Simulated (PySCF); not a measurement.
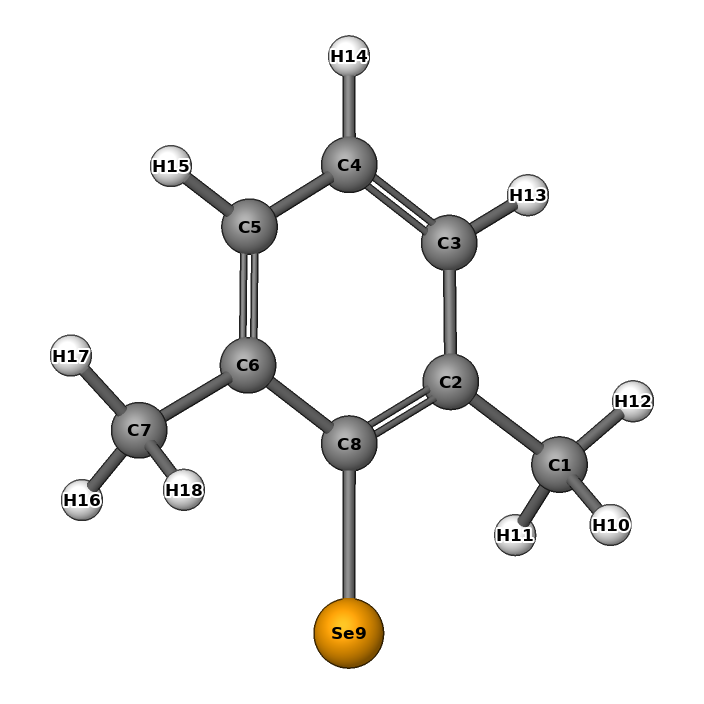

The questions are on Mulliken charges. The species has charge −1 and is a spin singlet. The geometry was computed by an optimisation with GFN2-xTB. No frequency run is at hand to confirm it as a minimum. Level of theory: PBE0/pcSseg-1, gas phase (PySCF 2.14.0).

Give the Mulliken charges atom by atom.

```
atom  value (e)
  C1      −0.09
  C2      −0.29
  C3      −0.06
  C4      −0.09
  C5      −0.06
  C6      −0.29
  C7      −0.09
  C8      −0.13
 Se9      −0.57
 H10       0.11
 H11       0.11
 H12       0.06
 H13       0.02
 H14       0.03
 H15       0.02
 H16       0.11
 H17       0.06
 H18       0.11
```

Mulliken values depend strongly on the basis set and can even reverse the polarity of a bond. The geometry is semi-empirical. Around Se such bond lengths and angles can be off by a tenth of an ångström or more and by several degrees, and values that hang on the shape move with them.

Timing: the PBE0/pcSseg-1 NMR shielding run behind this (18 atoms in its input) took 43 s (wall time) on one thread (processor not recorded).
